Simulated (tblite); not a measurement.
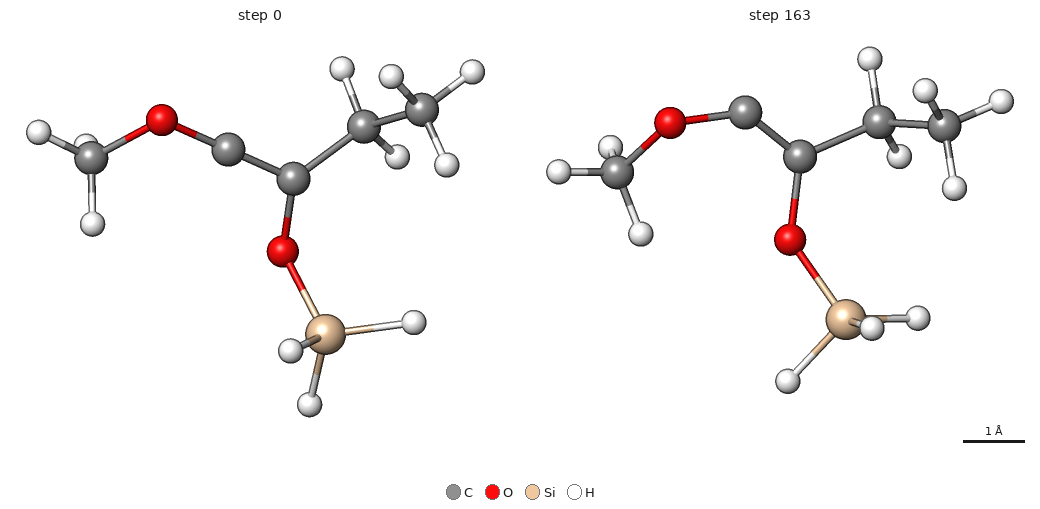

The structure of C5H11O2Si (multiplicity 2) before (left) and after (right) a relaxation, at one scale.

The picture is a ball-and-stick view, seen face on.

The calculation used GFN2-xTB geometry optimisation, gas phase (tblite). 

### Describe what moved and what it gained.

The energy falls by 0.805 eV in 163 geometry steps. An H atom moves most after the best rigid fit: 1.10 Å. By element the largest moves are H 1.10 Å, O 0.71 Å, C 0.64 Å, Si 0.30 Å. Among the contacts that change: O–Si 1.675 → 1.617 Å, C–O 1.342 → 1.312 Å, C–C 1.300 → 1.324 Å, H–Si 1.480 → 1.457 Å. Bond angles that change, for instance: C–C–O 178.4° → 136.0°, C–O–Si 117.6° → 137.0°, O–Si–H 109.0° → 99.3°. The run took 1.8 s on 1 thread of Arm Neoverse N1, on a shared host.
